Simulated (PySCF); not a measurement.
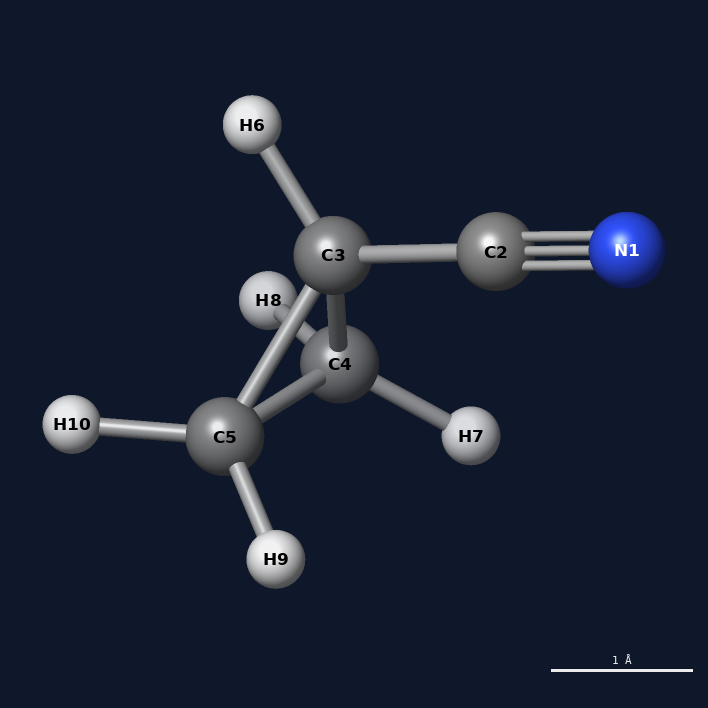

The computed structure is the end point of a PBE0-D3(BJ)/def2-SVP optimisation. No frequency run is at hand to confirm it as a minimum.

Q: What is the geometry at C2?

A: C2 has 2 neighbours (N1 at 1.16, C3 at 1.44 Å); the arrangement is linear.

Q: What is the dihedral angle C2–C3–C5–C4?

A: 109° in size, that is anticlinal.

The PBE0-D3(BJ)/def2-SVP geometry optimisation behind this (10 atoms in its input) took 18 s on one thread of Intel Xeon Platinum 8488C, with a peak memory of 0.39 GiB. The host was shared, so the time is rough.
